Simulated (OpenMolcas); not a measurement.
Multiconfigurational calculation for Ag²⁺ complex

System: Ag²⁺ with 8 ligands (F; cube, 2.375 Å), embedded in CaF2 by model potentials and point charges, whose field is part of the energies.
Method: state-averaged SS-CASPT2, IPEA shift 0.25, real shift 0.3 hartree, closed shells 4s 4p of the metal and the valence shells of the ligands correlated, active space 9 electrons in the shell 4d, basis ANO-RCC-VTZP on the metal and ANO-RCC-VDZP on the ligands, DKH2 scalar Hamiltonian, spin-orbit coupling by RASSI with atomic mean-field integrals (OpenMolcas).

**Results in brief**

```tsv
quantity	value
outcome	converged
energy of the lowest spin-free term	−6111.94396 hartree
energy of the lowest spin-orbit level	−6111.95188 hartree
CASPT2 correlation energy	−2.1374 hartree
largest spread among components of a term	51.7 cm⁻¹
lowest reference weight	0.718
hardware	1 thread of Arm Neoverse V2, 24 GiB of memory available, shared host
wall time	33 s
peak memory	0.4 GiB
```

**Notes**

The components of ²T2, which symmetry makes degenerate, are split by 52 cm⁻¹ in CASPT2. This is an artefact; the levels of such states rest on averages and are uncertain by about as much. To bear in mind: the geometry is set by hand, with no relaxation.

**The input**
```
&GATEWAY
Basis set
Ag.ANO-RCC-VTZP.
Ag1 0.0 0.0 0.0 Angstrom
End of basis
Basis set
F.ANO-RCC-VDZP.
L1 1.371207 1.371207 1.371207 Angstrom
L2 1.371207 1.371207 -1.371207 Angstrom
L3 1.371207 -1.371207 1.371207 Angstrom
L4 1.371207 -1.371207 -1.371207 Angstrom
End of basis
Basis set
Ca.EMB-AIMP.Pascual.0s.0s.ECP.CaF2.
PseudoCharge
* 21 symmetry-unique lattice sites within 7.6 angstrom
End of basis
Basis set
F.EMB-AIMP.Pascual.0s.0s.ECP.CaF2.
PseudoCharge
* 40 symmetry-unique lattice sites within 7.6 angstrom
End of basis
Symmetry
XYZ
AngMom=0.0 0.0 0.0
AMFI
RICD
XField
1348 Angstrom 0
* Evjen-weighted lattice charges
&SEWARD
&RASSCF
FileOrb=start.orb
Symmetry=1
Spin=2
nActEl=9 0 0
Inactive=29 29
Ras2=5 0
CIRoot=5 5 1
SDav=5
CIMx=300
Iter=150 100
PrWF=0.3
OrbListing=Nothing
MaxOrb=0
LevShft=1.0
>>> COPY $Project.JobIph JOB001
&RASSI
NrOfJobIphs=1 5
1 2 3 4 5
IphNames
JOB001
EJob
SpinOrbit
DIPRint=1.0
SOCoupling=1000.0
Subsets=2
Property=9
'ANGMOM' 1 'ANGMOM' 2 'ANGMOM' 3 'MLTPL  1' 1 'MLTPL  1' 2 'MLTPL  1' 3
'AMFI' 1 'AMFI' 2 'AMFI' 3
SOProperty=3
'ANGMOM' 1 'ANGMOM' 2 'ANGMOM' 3
>>> COPY JOB001 $Project.JobIph
&CASPT2
Multistate=5 1 2 3 4 5
NoMult
Frozen=12 10
IPEA=0.25
Shift=0.3
MaxIter=60
WThr=0.0 0.3 0.05
PrWF=0.5
NoMix
```

The file start.orb holds starting orbitals from an earlier step. A driver script formed the levels outside the program, from RASSI's spin-orbit matrix and the CASPT2 energies (for multi-state variants, the effective Hamiltonian), averaged over the components of each term or state. The log and the time are those of the CASPT2 step.

Launched with:
```bash
OMP_NUM_THREADS=1 MOLCAS_MEM=2457 MOLCAS_PROJECT=a pymolcas a.inp > a.log  # once for each step of the input, in one work folder
```

**The program's output (extracts)**
```
--- CASPT2 ---
Orbital specifications:
      -----------------------

      Symmetry species                           1   2
                                                ag  au
      Frozen orbitals                           12  10
      Inactive orbitals                         17  19
      Active orbitals                            5   0
      Secondary orbitals                        58  59
      Deleted orbitals                           0   0
      Number of basis functions                 92  88
Type of calculation                        SS-CASPT2
      Fock operator                              state-specific
      IPEA shift                                 0.25
      Real shift                                 0.30
      Imaginary shift                            0.00
      The input orbitals will be transformed to quasi-canonical
Reference energy:       -6109.8065497059
      E2 (Non-variational):      -2.0196271601
      Shift correction:          -0.1178668877
      E2 (Variational):          -2.1374940477
      Total energy:           -6111.9440437536
      Residual norm:              0.0000002478
      Reference weight:           0.71793
      Contributions to the CASPT2 correlation energy
      Active & Virtual Only:         -0.2157793019
      One Inactive Excited:          -0.2525635825
      Two Inactive Excited:          -1.5512842756
Reference energy:       -6109.8065497059
      E2 (Non-variational):      -2.0196211342
      Shift correction:          -0.1178660376
      E2 (Variational):          -2.1374871717
      Total energy:           -6111.9440368776
      Residual norm:              0.0000002482
      Reference weight:           0.71793
      Contributions to the CASPT2 correlation energy
      Active & Virtual Only:         -0.2157814759
      One Inactive Excited:          -0.2525604987
      Two Inactive Excited:          -1.5512791595
::    CASPT2 Root  1     Total energy:  -6111.94404375
::    CASPT2 Root  2     Total energy:  -6111.94403688
::    CASPT2 Root  3     Total energy:  -6111.94380801
::    CASPT2 Root  4     Total energy:  -6111.91133198
::    CASPT2 Root  5     Total energy:  -6111.91135776
```

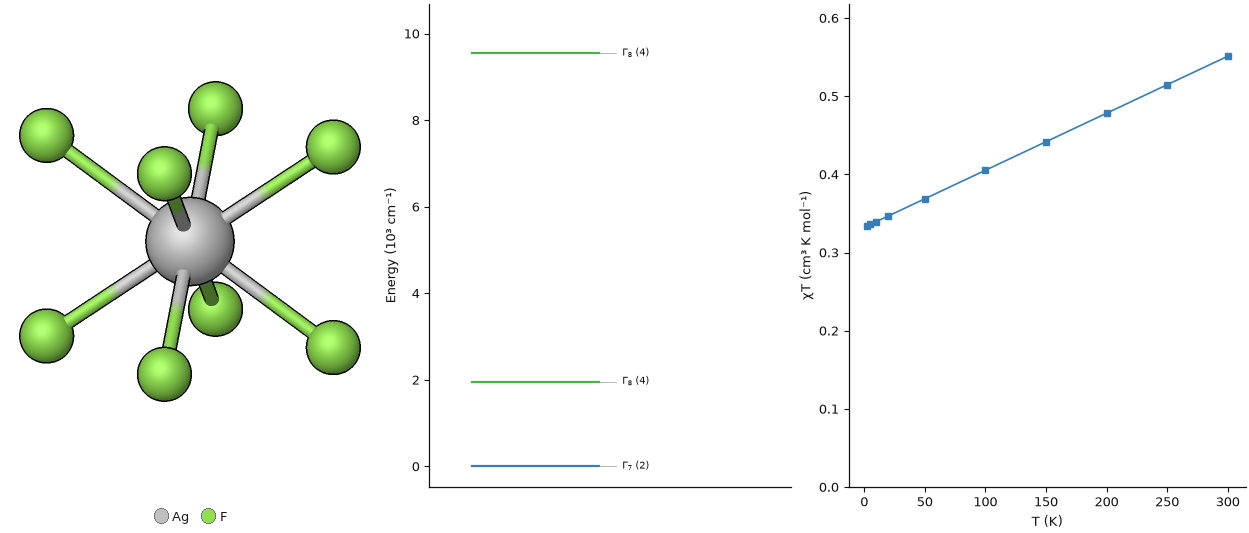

*Ag²⁺ (4d⁹) as a dopant in CaF₂, a cluster with its 8 nearest F⁻ at 2.375 Å (cube) embedded in model potentials and point charges; the geometry was set, not optimised, and its levels and susceptibility. Labels give the representation in O, Td, D4 or D3 as the site allows (double group for half-integer spin) where it could be assigned and, in brackets, the degeneracy; spin-free states, where drawn, share the zero of the spin-orbit levels. Powder susceptibility by Van Vleck's formula.*

The ground level is Γ₇, a Kramers doublet, 100 % from states of spin multiplicity 2. Its principal g values are 1.88, 1.88 and 1.88, isotropic. The next level lies at 1,960 cm⁻¹ (Γ₈). χT is 0.334 cm³ K mol⁻¹ at 2 K and 0.551 at 300 K, an effective moment of 2.10 μB.
